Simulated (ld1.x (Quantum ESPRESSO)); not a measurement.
**Ac: pseudopotential generation**

Actinium (Ac, Z = 89), core [Xe] 4f14 5d10, reference valence 6s2 6p6 6d1 7s2 7p0, valence charge 11. Level asked for: ultrasoft potential, PBE, scalar-relativistic, made with ld1.x (Quantum ESPRESSO) 7.5.

## Input
```
 &input
   title='Ac', zed=89., rel=1, dft='PBE', iswitch=3,
   config='[Rn] 5f-2 6d1 7s2 7p0',
   nld=4, rlderiv=3.90, eminld=-5.0, emaxld=5.0, deld=0.02
 /
 &inputp
   pseudotype=3, tm=.true., lloc=-2, rcloc=2.45,
   nlcc=.true., rcore=2.60,
   which_augfun='PSQ', rmatch_augfun_nc=.true.,
   file_pseudopw='Ac.UPF', file_wfcaegen='ae.wfc', file_wfcncgen='nc.wfc', file_beta='beta', file_chi='chi', file_wfcusgen='us.wfc'
 /
7
6S  1  0   2.00   0.00  2.05  2.50  0.0
7S  2  0   2.00   0.00  2.05  2.50  0.0
6P  2  1   6.00   0.00  3.05  3.35  0.0
7P  3  1   0.00   0.00  3.05  3.35  0.0
6D  3  2   1.00   0.00  3.15  3.60  0.0
6D  3  2   0.00   0.90  3.15  3.60  0.0
5F  4  3  -2.00   0.30  2.60  3.50  0.0
 &test
   configts(1)='6s2 6p6 6d1 7s2 7p0'
 /
```

Launched with:
```bash
ld1.x < Ac.in > Ac.out
```

## The program's output
```
     Program LD1 v.7.5

     !!!!!!!!!!!!!!!!!!! WARNING !!!!!!!!!!!!!!!!!!!!!!!
     Message from routine ld1_readin:
     US requires at least two energies per channel 5F
     !!!!!!!!!!!!!!!!!!!!!!!!!!!!!!!!!!!!!!!!!!!!!!!!!!!
     --------------------------- All-electron run ----------------------------

     Ac
     scalar relativistic calculation

     atomic number is 89.00
     dft =PBE   lsd =0 sic =0 latt =0  beta=0.20 tr2=1.0E-14
     Exchange-correlation= PBE
                           (   1   4   3   4   0   0   0)
     mesh =1289 r(mesh) = 100.62127 a.u. xmin = -7.00 dx = 0.01250
     1 Ry =  13.60569312 eV, c = 137.03599908

     n l     nl                  e(Ry)          e(Ha)          e(eV)
     1 0     1S 1( 2.00)     -7873.5173     -3936.7586   -107124.6601
     2 0     2S 1( 2.00)     -1453.4931      -726.7466    -19775.7817
     2 1     2P 1( 6.00)     -1219.9261      -609.9631    -16597.9405
     3 0     3S 1( 2.00)      -362.4540      -181.2270     -4931.4373
     3 1     3P 1( 6.00)      -297.0770      -148.5385     -4041.9378
     4 0     4S 1( 2.00)       -90.0625       -45.0313     -1225.3629
     4 1     4P 1( 6.00)       -68.6904       -34.3452      -934.5801
     3 2     3D 1(10.00)      -237.6221      -118.8111     -3233.0140
     5 0     5S 1( 2.00)       -19.3143        -9.6571      -262.7838
     5 1     5P 1( 6.00)       -12.8720        -6.4360      -175.1327
     4 2     4D 1(10.00)       -46.2487       -23.1244      -629.2460
     6 0     6S 1( 2.00)        -2.9832        -1.4916       -40.5879
     5 2     5D 1(10.00)        -5.8894        -2.9447       -80.1288
     4 3     4F 1(14.00)       -22.1056       -11.0528      -300.7615
     6 1     6P 1( 6.00)        -1.4789        -0.7394       -20.1211
     6 2     6D 1( 1.00)        -0.1655        -0.0828        -2.2521
     7 0     7S 1( 2.00)        -0.2899        -0.1450        -3.9448
     7 1     7P 1( 0.00)        -0.0870        -0.0435        -1.1843

     final scf error:  8.0E-15 reached in  30 iterations

     Etot =  -51407.762214 Ry,  -25703.881107 Ha, -699438.236826 eV

     Ekin =   59735.427838 Ry,   29867.713919 Ha,  812741.899737 eV
     Encl = -129524.662602 Ry,  -64762.331301 Ha,-1762272.811219 eV
     Eh   =   19271.067127 Ry,    9635.533563 Ha,  262196.225477 eV
     Exc  =    -889.594577 Ry,    -444.797289 Ha,  -12103.550820 eV

     normalization and overlap integrals

     s(1S/1S) =  1.000000  <r> =   0.0143  <r2> =    0.0003  r(max) =   0.0086
     s(2S/2S) =  1.000000  <r> =   0.0602  <r2> =    0.0043  r(max) =   0.0510
     s(2P/2P) =  1.000000  <r> =   0.0556  <r2> =    0.0038  r(max) =   0.0428
     s(3S/3S) =  1.000000  <r> =   0.1552  <r2> =    0.0276  r(max) =   0.1439
     s(3P/3P) =  1.000000  <r> =   0.1588  <r2> =    0.0293  r(max) =   0.1457
     s(4S/4S) =  1.000000  <r> =   0.3376  <r2> =    0.1286  r(max) =   0.3203
     s(4P/4P) =  1.000000  <r> =   0.3625  <r2> =    0.1492  r(max) =   0.3409
     s(3D/3D) =  1.000000  <r> =   0.1442  <r2> =    0.0243  r(max) =   0.1193
     s(5S/5S) =  1.000000  <r> =   0.7140  <r2> =    0.5696  r(max) =   0.6780
     s(5P/5P) =  1.000000  <r> =   0.8047  <r2> =    0.7266  r(max) =   0.7493
     s(4D/4D) =  1.000000  <r> =   0.3773  <r2> =    0.1639  r(max) =   0.3452
     s(6S/6S) =  1.000000  <r> =   1.5994  <r2> =    2.8576  r(max) =   1.4533
     s(5D/5D) =  1.000000  <r> =   0.9607  <r2> =    1.0495  r(max) =   0.8597
     s(4F/4F) =  1.000000  <r> =   0.3787  <r2> =    0.1688  r(max) =   0.3009
     s(6P/6P) =  1.000000  <r> =   1.9756  <r2> =    4.3956  r(max) =   1.7531
     s(6D/6D) =  1.000000  <r> =   3.5567  <r2> =   15.1206  r(max) =   2.6482
     s(7S/7S) =  1.000000  <r> =   4.3386  <r2> =   21.2421  r(max) =   3.7579
     s(7P/7P) =  1.000000  <r> =   6.3304  <r2> =   45.8454  r(max) =   5.2011

     ------------------------ End of All-electron run ------------------------

     --------------------- Generating US pseudopotential ---------------------

      Generating local potential from pseudized AE potential:
      Matching radius rcloc =   2.4500
      Enforcing V''(0)=0 (lloc=-2)

      Local pseudo, rcloc= 2.426 Estimated cut-off energy=     5.44 Ry

      Computing core charge for nlcc:

       r > 2.62 : true rho core
       r < 2.62 : rho core = a sin(br)/r    a=   0.04  b=   1.11

      Integrated core pseudo-charge :   0.09
      Wfc-us  6S rcutus= 2.488  Estimated cut-off energy=     8.96 Ry
      Wfc-us  7S rcutus= 2.488  Estimated cut-off energy=    17.84 Ry
      Wfc-us  6P rcutus= 3.358  Estimated cut-off energy=     7.74 Ry
      Wfc-us  7P rcutus= 3.358  Estimated cut-off energy=    14.42 Ry
      Wfc-us  6D rcutus= 3.620  Estimated cut-off energy=     8.73 Ry
      Wfc-us  6D rcutus= 3.620  Estimated cut-off energy=    15.46 Ry
      Wfc-us  5F rcutus= 3.530  Estimated cut-off energy=    21.53 Ry

      Problem with multipole  4  1:  5  2 l3=  3     -0.0000147
      Problem with multipole  6  2:  6  2 l3=  2     -0.0000186
      Problem with multipole  6  2:  6  2 l3=  4     -0.0001799

     Q pseudized with Bessel functions
     Expected ecutrho=     101.2154 due to l1=  0   l2=  3

 %%%%%%%%%%%%%%%%%%%%%%%%%%%%%%%%%%%%%%%%%%%%%%%%%%%%%%%%%%%%%%%%%%%%%%%%%%%%%%
     Error in routine chargeps (1):
     negative rho
 %%%%%%%%%%%%%%%%%%%%%%%%%%%%%%%%%%%%%%%%%%%%%%%%%%%%%%%%%%%%%%%%%%%%%%%%%%%%%%

     stopping ...
```

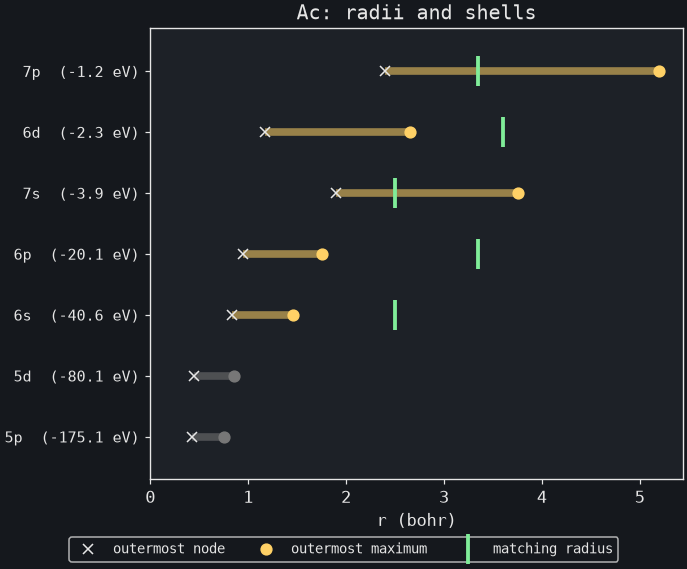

Fig. 1: Outer shells of the all-electron reference atom: each bar runs from the outermost node (or the nucleus) to the outermost maximum of u(r); the tick is the radius chosen for the pseudo-wave. Shells without a tick have no pseudo-wave of their own. Levels, nodes and maxima are from ld1.x, scalar-relativistic.

- Radii against the shells: 6s: 2.50 bohr, outside the maximum; 6p: 3.35 bohr, outside the maximum; 7s: 2.50 bohr, between node and maximum; 6d: 3.60 bohr, outside the maximum; 7p: 3.35 bohr, between node and maximum.

## What the run reported

| quantity | value |
| --- | --- |
| outcome | ended with an error |
| hardware | 1 CPU thread, shared host |

## What went wrong

The generator stopped with the message “chargeps: negative rho”. In words: the spherical valence density built from the smooth waves and the augmentation charge turned negative at some radius.

The calculation behind this lasted 0.17 s of wall time on one thread (processor not recorded).
